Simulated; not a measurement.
# CH$_{5}$NOSi: molecular dynamics (part 1 of 3)

System: CH$_{5}$NOSi.
Method: RKS B3LYP/def2-SVP.

It belongs to a series of runs on one base structure; here: dynamics from the highest image of the converged band.

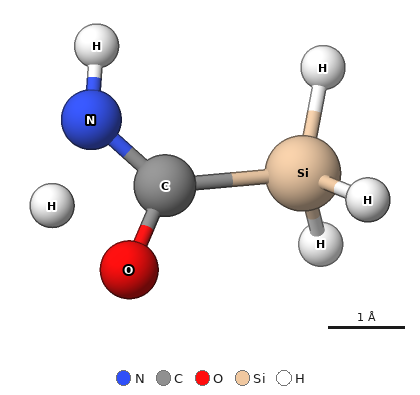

*The input geometry (ball-and-stick view, seen at a tilt).*

Bond lengths as drawn: C–N 1.31 Å, C–O 1.29 Å, C–Si 1.91 Å, H–N 1.02 Å and H–Si 1.49 Å.

Results in brief

```csv
quantity,value
outcome,finished
mean temperature over the second half,1128 K
trajectory,"200 steps, 100 fs"
ensemble,nve
temperature in the input,300.0 K
time step,0.5 fs
potential energy (last step),−12526.3573 eV
mean-field energy (last step),−12526.3573 eV
largest force (length of the vector) (last step),6.306 eV/Å
hardware,"2 threads of Arm Neoverse V1, 24 GiB of memory available, shared host"
wall time,5.1 min (CPU time 9.8 min)
peak memory,0.16 GiB
```

Remarks

So short a trajectory is not equilibrated.

Input file
```yaml
crystal:
  periodic: [false, false, false]
  atoms:
    - { symbol: "N", position_ang: [0.413665, 1.506111, -0.543217] }
    - { symbol: C, position_ang: [0.431712, 0.204009, -0.406973] }
    - { symbol: O, position_ang: [1.34937, -0.252993, -1.187831] }
    - { symbol: Si, position_ang: [-0.620593, -0.959446, 0.684551] }
    - { symbol: H, position_ang: [1.368935, 1.064514, -1.364979] }
    - { symbol: H, position_ang: [-0.214165, 2.146601, -0.062179] }
    - { symbol: H, position_ang: [-1.314465, -1.927309, -0.204961] }
    - { symbol: H, position_ang: [0.290913, -1.670109, 1.619461] }
    - { symbol: H, position_ang: [-1.616772, -0.15768, 1.448929] }
basis:
  gaussian: { orbitals: def2-SVP }
hamiltonian:
  xc: b3lyp
md:
  timestep: 0.5
  n_steps: 200
  ensemble: nve
  temperature: 300.0
  initial_velocities: maxwell_boltzmann
  seed: 8045
```

Launched with:
```bash
dft run input.yaml --threads 2 --pin off --max-ram 3072MiB --backend cpu --events-out ev --progress --plain --runs-dir out
```

Output
```
Engine: dft, aarch64-unknown-linux-gnu
Functional definition: B3LYP
  parameter a0 = 0.2
  parameter ax = 0.72
  parameter ac = 0.81
  exchange = (1 - a0 - ax)*slater_x + ax*b88_x + a0*exact_x
  correlation = (1 - ac)*vwn_rpa_c + ac*lyp_c
922 factors; integrals over basis functions are off by at most 2.9e-4 eV
mean field evaluation 1: about -12520.3942 eV, gradient 5.2e1 eV
mean field evaluation 2: about -12514.4058 eV, gradient 7.6e1 eV
mean field evaluation 4: about -12525.7861 eV, gradient 4.2e0 eV
mean field evaluation 8: about -12525.8420 eV, gradient 4.1e-1 eV
mean field -12525.84241467 eV, -460.3162184181 hartree, gradient 4.4e-5 eV, S^2 0.000000; 0 other end points of the search recorded, 0 dependent functions left out
the calculation of the forces begins
reference -12525.84264703 eV, -460.3162269571 hartree; 20, 20 occupied and 65, 65 virtual orbitals, 922 factors
md step     0: t =     0.00 fs  T =   300.0 K  F+E_penalty+E_count = -12525.84241467 eV  E_kin = 0.271446 eV  conserved = -12525.57096867 eV  (25 SCF iters)
these checks for a lower state are left out or cut short: starts, cluster_reference, orbital_swaps, neighbouring_geometries, increment
922 factors; integrals over basis functions are off by at most 2.9e-4 eV
mean field evaluation 16: about -12525.8157 eV, gradient 1.0e0 eV
mean field -12525.83946775 eV, -460.3161101209 hartree, gradient 1.7e-5 eV, S^2 0.000000; 0 other end points of the search recorded, 0 dependent functions left out
the calculation of the forces begins
reference -12525.83969973 eV, -460.3161186460 hartree; 20, 20 occupied and 65, 65 virtual orbitals, 922 factors
md step     1: t =     0.50 fs  T =   296.8 K  F+E_penalty+E_count = -12525.83946775 eV  E_kin = 0.268568 eV  conserved = -12525.57089957 eV  (30 SCF iters)
[... from here on the SCF iterations and repeated set-up lines of each step are left out, up to the last step ...]
md step     2: t =     1.00 fs  T =   287.8 K  F+E_penalty+E_count = -12525.83110183 eV  E_kin = 0.260420 eV  conserved = -12525.57068136 eV  (30 SCF iters)
md step     3: t =     1.50 fs  T =   276.7 K  F+E_penalty+E_count = -12525.82077434 eV  E_kin = 0.250399 eV  conserved = -12525.57037514 eV  (30 SCF iters)
md step     4: t =     2.00 fs  T =   268.8 K  F+E_penalty+E_count = -12525.81328779 eV  E_kin = 0.243210 eV  conserved = -12525.57007815 eV  (30 SCF iters)
md step     5: t =     2.50 fs  T =   269.0 K  F+E_penalty+E_count = -12525.81331229 eV  E_kin = 0.243442 eV  conserved = -12525.56987054 eV  (31 SCF iters)
md step     6: t =     3.00 fs  T =   281.2 K  F+E_penalty+E_count = -12525.82418578 eV  E_kin = 0.254417 eV  conserved = -12525.56976871 eV  (30 SCF iters)
md step     7: t =     3.50 fs  T =   307.2 K  F+E_penalty+E_count = -12525.84768085 eV  E_kin = 0.277957 eV  conserved = -12525.56972433 eV  (30 SCF iters)
md step     8: t =     4.00 fs  T =   348.2 K  F+E_penalty+E_count = -12525.88475099 eV  E_kin = 0.315079 eV  conserved = -12525.56967236 eV  (31 SCF iters)
md step     9: t =     4.50 fs  T =   405.6 K  F+E_penalty+E_count = -12525.93656764 eV  E_kin = 0.366982 eV  conserved = -12525.56958543 eV  (29 SCF iters)
md step    10: t =     5.00 fs  T =   481.3 K  F+E_penalty+E_count = -12526.00501803 eV  E_kin = 0.435514 eV  conserved = -12525.56950437 eV  (29 SCF iters)
md step    11: t =     5.50 fs  T =   577.7 K  F+E_penalty+E_count = -12526.09220490 eV  E_kin = 0.522677 eV  conserved = -12525.56952830 eV  (29 SCF iters)
md step    12: t =     6.00 fs  T =   695.5 K  F+E_penalty+E_count = -12526.19905888 eV  E_kin = 0.629289 eV  conserved = -12525.56976978 eV  (29 SCF iters)
md step    13: t =     6.50 fs  T =   832.7 K  F+E_penalty+E_count = -12526.32369995 eV  E_kin = 0.753420 eV  conserved = -12525.57028026 eV  (29 SCF iters)
md step    14: t =     7.00 fs  T =   983.2 K  F+E_penalty+E_count = -12526.46060362 eV  E_kin = 0.889633 eV  conserved = -12525.57097025 eV  (29 SCF iters)
md step    15: t =     7.50 fs  T =  1138.4 K  F+E_penalty+E_count = -12526.60162451 eV  E_kin = 1.030006 eV  conserved = -12525.57161881 eV  (29 SCF iters)
md step    16: t =     8.00 fs  T =  1289.3 K  F+E_penalty+E_count = -12526.73868666 eV  E_kin = 1.166619 eV  conserved = -12525.57206752 eV  (29 SCF iters)
md step    17: t =     8.50 fs  T =  1429.2 K  F+E_penalty+E_count = -12526.86563517 eV  E_kin = 1.293176 eV  conserved = -12525.57245896 eV  (28 SCF iters)
md step    18: t =     9.00 fs  T =  1550.8 K  F+E_penalty+E_count = -12526.97638503 eV  E_kin = 1.403239 eV  conserved = -12525.57314647 eV  (29 SCF iters)
md step    19: t =     9.50 fs  T =  1643.3 K  F+E_penalty+E_count = -12527.06099809 eV  E_kin = 1.486852 eV  conserved = -12525.57414582 eV  (29 SCF iters)
md step    20: t =    10.00 fs  T =  1692.4 K  F+E_penalty+E_count = -12527.10624072 eV  E_kin = 1.531300 eV  conserved = -12525.57494078 eV  (29 SCF iters)
md step    21: t =    10.50 fs  T =  1688.5 K  F+E_penalty+E_count = -12527.10276676 eV  E_kin = 1.527787 eV  conserved = -12525.57498007 eV  (26 SCF iters)
md step    22: t =    11.00 fs  T =  1633.5 K  F+E_penalty+E_count = -12527.05223760 eV  E_kin = 1.477998 eV  conserved = -12525.57424004 eV  (27 SCF iters)
md step    23: t =    11.50 fs  T =  1540.9 K  F+E_penalty+E_count = -12526.96738788 eV  E_kin = 1.394269 eV  conserved = -12525.57311929 eV  (26 SCF iters)
md step    24: t =    12.00 fs  T =  1430.4 K  F+E_penalty+E_count = -12526.86627877 eV  E_kin = 1.294252 eV  conserved = -12525.57202700 eV  (26 SCF iters)
md step    25: t =    12.50 fs  T =  1321.0 K  F+E_penalty+E_count = -12526.76637764 eV  E_kin = 1.195233 eV  conserved = -12525.57114457 eV  (27 SCF iters)
md step    26: t =    13.00 fs  T =  1228.2 K  F+E_penalty+E_count = -12526.68180243 eV  E_kin = 1.111321 eV  conserved = -12525.57048165 eV  (26 SCF iters)
md step    27: t =    13.50 fs  T =  1163.8 K  F+E_penalty+E_count = -12526.62309013 eV  E_kin = 1.053073 eV  conserved = -12525.57001691 eV  (27 SCF iters)
md step    28: t =    14.00 fs  T =  1135.8 K  F+E_penalty+E_count = -12526.59749321 eV  E_kin = 1.027717 eV  conserved = -12525.56977639 eV  (26 SCF iters)
md step    29: t =    14.50 fs  T =  1148.0 K  F+E_penalty+E_count = -12526.60858083 eV  E_kin = 1.038738 eV  conserved = -12525.56984271 eV  (25 SCF iters)
md step    30: t =    15.00 fs  T =  1198.8 K  F+E_penalty+E_count = -12526.65501667 eV  E_kin = 1.084692 eV  conserved = -12525.57032480 eV  (27 SCF iters)
md step    31: t =    15.50 fs  T =  1279.6 K  F+E_penalty+E_count = -12526.72905919 eV  E_kin = 1.157766 eV  conserved = -12525.57129321 eV  (27 SCF iters)
md step    32: t =    16.00 fs  T =  1373.9 K  F+E_penalty+E_count = -12526.81582674 eV  E_kin = 1.243156 eV  conserved = -12525.57267083 eV  (27 SCF iters)
md step    33: t =    16.50 fs  T =  1460.0 K  F+E_penalty+E_count = -12526.89506347 eV  E_kin = 1.320996 eV  conserved = -12525.57406721 eV  (27 SCF iters)
md step    34: t =    17.00 fs  T =  1517.5 K  F+E_penalty+E_count = -12526.94772590 eV  E_kin = 1.373041 eV  conserved = -12525.57468534 eV  (26 SCF iters)
md step    35: t =    17.50 fs  T =  1540.9 K  F+E_penalty+E_count = -12526.96798970 eV  E_kin = 1.394281 eV  conserved = -12525.57370889 eV  (27 SCF iters)
md step    36: t =    18.00 fs  T =  1550.0 K  F+E_penalty+E_count = -12526.97392411 eV  E_kin = 1.402501 eV  conserved = -12525.57142288 eV  (27 SCF iters)
md step    37: t =    18.50 fs  T =  1581.6 K  F+E_penalty+E_count = -12527.00092964 eV  E_kin = 1.431035 eV  conserved = -12525.56989424 eV  (27 SCF iters)
md step    38: t =    19.00 fs  T =  1657.7 K  F+E_penalty+E_count = -12527.07100610 eV  E_kin = 1.499883 eV  conserved = -12525.57112303 eV  (26 SCF iters)
md step    39: t =    19.50 fs  T =  1758.1 K  F+E_penalty+E_count = -12527.16508009 eV  E_kin = 1.590738 eV  conserved = -12525.57434253 eV  (26 SCF iters)
md step    40: t =    20.00 fs  T =  1831.3 K  F+E_penalty+E_count = -12527.23390863 eV  E_kin = 1.656984 eV  conserved = -12525.57692483 eV  (26 SCF iters)
md step    41: t =    20.50 fs  T =  1832.6 K  F+E_penalty+E_count = -12527.23553017 eV  E_kin = 1.658142 eV  conserved = -12525.57738774 eV  (27 SCF iters)
md step    42: t =    21.00 fs  T =  1748.9 K  F+E_penalty+E_count = -12527.15852452 eV  E_kin = 1.582412 eV  conserved = -12525.57611252 eV  (27 SCF iters)
md step    43: t =    21.50 fs  T =  1596.4 K  F+E_penalty+E_count = -12527.01863393 eV  E_kin = 1.444496 eV  conserved = -12525.57413780 eV  (27 SCF iters)
md step    44: t =    22.00 fs  T =  1405.6 K  F+E_penalty+E_count = -12526.84407308 eV  E_kin = 1.271838 eV  conserved = -12525.57223557 eV  (27 SCF iters)
md step    45: t =    22.50 fs  T =  1207.7 K  F+E_penalty+E_count = -12526.66347443 eV  E_kin = 1.092724 eV  conserved = -12525.57074993 eV  (27 SCF iters)
md step    46: t =    23.00 fs  T =  1028.0 K  F+E_penalty+E_count = -12526.49988669 eV  E_kin = 0.930125 eV  conserved = -12525.56976155 eV  (30 SCF iters)
md step    47: t =    23.50 fs  T =   883.8 K  F+E_penalty+E_count = -12526.36892322 eV  E_kin = 0.799669 eV  conserved = -12525.56925446 eV  (31 SCF iters)
md step    48: t =    24.00 fs  T =   784.0 K  F+E_penalty+E_count = -12526.27862501 eV  E_kin = 0.709409 eV  conserved = -12525.56921627 eV  (31 SCF iters)
md step    49: t =    24.50 fs  T =   729.3 K  F+E_penalty+E_count = -12526.22952264 eV  E_kin = 0.659853 eV  conserved = -12525.56966985 eV  (30 SCF iters)
md step    50: t =    25.00 fs  T =   711.5 K  F+E_penalty+E_count = -12526.21442003 eV  E_kin = 0.643780 eV  conserved = -12525.57063971 eV  (30 SCF iters)
md step    51: t =    25.50 fs  T =   714.4 K  F+E_penalty+E_count = -12526.21845053 eV  E_kin = 0.646416 eV  conserved = -12525.57203497 eV  (31 SCF iters)
md step    52: t =    26.00 fs  T =   715.9 K  F+E_penalty+E_count = -12526.22118937 eV  E_kin = 0.647740 eV  conserved = -12525.57344895 eV  (30 SCF iters)
md step    53: t =    26.50 fs  T =   695.9 K  F+E_penalty+E_count = -12526.20363916 eV  E_kin = 0.629626 eV  conserved = -12525.57401310 eV  (31 SCF iters)
md step    54: t =    27.00 fs  T =   650.6 K  F+E_penalty+E_count = -12526.16143900 eV  E_kin = 0.588673 eV  conserved = -12525.57276569 eV  (30 SCF iters)
md step    55: t =    27.50 fs  T =   605.3 K  F+E_penalty+E_count = -12526.11759472 eV  E_kin = 0.547674 eV  conserved = -12525.56992110 eV  (30 SCF iters)
md step    56: t =    28.00 fs  T =   606.5 K  F+E_penalty+E_count = -12526.11653308 eV  E_kin = 0.548730 eV  conserved = -12525.56780285 eV  (26 SCF iters)
md step    57: t =    28.50 fs  T =   685.8 K  F+E_penalty+E_count = -12526.18940744 eV  E_kin = 0.620570 eV  conserved = -12525.56883731 eV  (30 SCF iters)
md step    58: t =    29.00 fs  T =   826.8 K  F+E_penalty+E_count = -12526.32043728 eV  E_kin = 0.748115 eV  conserved = -12525.57232200 eV  (30 SCF iters)
md step    59: t =    29.50 fs  T =   974.1 K  F+E_penalty+E_count = -12526.45676715 eV  E_kin = 0.881399 eV  conserved = -12525.57536793 eV  (30 SCF iters)
md step    60: t =    30.00 fs  T =  1075.4 K  F+E_penalty+E_count = -12526.54944073 eV  E_kin = 0.973073 eV  conserved = -12525.57636784 eV  (29 SCF iters)
md step    61: t =    30.50 fs  T =  1108.6 K  F+E_penalty+E_count = -12526.57878007 eV  E_kin = 1.003060 eV  conserved = -12525.57572056 eV  (30 SCF iters)
md step    62: t =    31.00 fs  T =  1079.5 K  F+E_penalty+E_count = -12526.55112015 eV  E_kin = 0.976718 eV  conserved = -12525.57440194 eV  (30 SCF iters)
md step    63: t =    31.50 fs  T =  1008.0 K  F+E_penalty+E_count = -12526.48510931 eV  E_kin = 0.912090 eV  conserved = -12525.57301913 eV  (30 SCF iters)
md step    64: t =    32.00 fs  T =   917.5 K  F+E_penalty+E_count = -12526.40196475 eV  E_kin = 0.830180 eV  conserved = -12525.57178515 eV  (30 SCF iters)
md step    65: t =    32.50 fs  T =   829.6 K  F+E_penalty+E_count = -12526.32136857 eV  E_kin = 0.750611 eV  conserved = -12525.57075771 eV  (30 SCF iters)
md step    66: t =    33.00 fs  T =   762.6 K  F+E_penalty+E_count = -12526.25996359 eV  E_kin = 0.689974 eV  conserved = -12525.56998964 eV  (30 SCF iters)
md step    67: t =    33.50 fs  T =   730.2 K  F+E_penalty+E_count = -12526.23022191 eV  E_kin = 0.660659 eV  conserved = -12525.56956302 eV  (30 SCF iters)
md step    68: t =    34.00 fs  T =   739.9 K  F+E_penalty+E_count = -12526.23903913 eV  E_kin = 0.669458 eV  conserved = -12525.56958159 eV  (30 SCF iters)
md step    69: t =    34.50 fs  T =   791.3 K  F+E_penalty+E_count = -12526.28616787 eV  E_kin = 0.716028 eV  conserved = -12525.57014013 eV  (30 SCF iters)
md step    70: t =    35.00 fs  T =   875.0 K  F+E_penalty+E_count = -12526.36298229 eV  E_kin = 0.791718 eV  conserved = -12525.57126382 eV  (30 SCF iters)
md step    71: t =    35.50 fs  T =   972.3 K  F+E_penalty+E_count = -12526.45257865 eV  E_kin = 0.879795 eV  conserved = -12525.57278366 eV  (30 SCF iters)
md step    72: t =    36.00 fs  T =  1059.8 K  F+E_penalty+E_count = -12526.53308534 eV  E_kin = 0.958920 eV  conserved = -12525.57416540 eV  (30 SCF iters)
md step    73: t =    36.50 fs  T =  1118.4 K  F+E_penalty+E_count = -12526.58646124 eV  E_kin = 1.011989 eV  conserved = -12525.57447216 eV  (31 SCF iters)
md step    74: t =    37.00 fs  T =  1148.9 K  F+E_penalty+E_count = -12526.61246119 eV  E_kin = 1.039568 eV  conserved = -12525.57289326 eV  (26 SCF iters)
md step    75: t =    37.50 fs  T =  1181.4 K  F+E_penalty+E_count = -12526.63892323 eV  E_kin = 1.068933 eV  conserved = -12525.56999028 eV  (31 SCF iters)
md step    76: t =    38.00 fs  T =  1263.0 K  F+E_penalty+E_count = -12526.71102206 eV  E_kin = 1.142818 eV  conserved = -12525.56820370 eV  (29 SCF iters)
md step    77: t =    38.50 fs  T =  1420.8 K  F+E_penalty+E_count = -12526.85520050 eV  E_kin = 1.285557 eV  conserved = -12525.56964333 eV  (29 SCF iters)
md step    78: t =    39.00 fs  T =  1631.6 K  F+E_penalty+E_count = -12527.04970594 eV  E_kin = 1.476270 eV  conserved = -12525.57343605 eV  (29 SCF iters)
md step    79: t =    39.50 fs  T =  1834.7 K  F+E_penalty+E_count = -12527.23688878 eV  E_kin = 1.660029 eV  conserved = -12525.57685990 eV  (27 SCF iters)
md step    80: t =    40.00 fs  T =  1971.8 K  F+E_penalty+E_count = -12527.36235598 eV  E_kin = 1.784090 eV  conserved = -12525.57826642 eV  (26 SCF iters)
md step    81: t =    40.50 fs  T =  2014.9 K  F+E_penalty+E_count = -12527.40088495 eV  E_kin = 1.823120 eV  conserved = -12525.57776460 eV  (26 SCF iters)
md step    82: t =    41.00 fs  T =  1968.1 K  F+E_penalty+E_count = -12527.35696301 eV  E_kin = 1.780759 eV  conserved = -12525.57620383 eV  (26 SCF iters)
md step    83: t =    41.50 fs  T =  1855.1 K  F+E_penalty+E_count = -12527.25289915 eV  E_kin = 1.678552 eV  conserved = -12525.57434705 eV  (27 SCF iters)
md step    84: t =    42.00 fs  T =  1706.8 K  F+E_penalty+E_count = -12527.11699370 eV  E_kin = 1.544341 eV  conserved = -12525.57265294 eV  (26 SCF iters)
md step    85: t =    42.50 fs  T =  1552.3 K  F+E_penalty+E_count = -12526.97588487 eV  E_kin = 1.404544 eV  conserved = -12525.57134105 eV  (29 SCF iters)
md step    86: t =    43.00 fs  T =  1414.7 K  F+E_penalty+E_count = -12526.85056349 eV  E_kin = 1.280058 eV  conserved = -12525.57050555 eV  (29 SCF iters)
md step    87: t =    43.50 fs  T =  1308.9 K  F+E_penalty+E_count = -12526.75451388 eV  E_kin = 1.184320 eV  conserved = -12525.57019365 eV  (29 SCF iters)
```
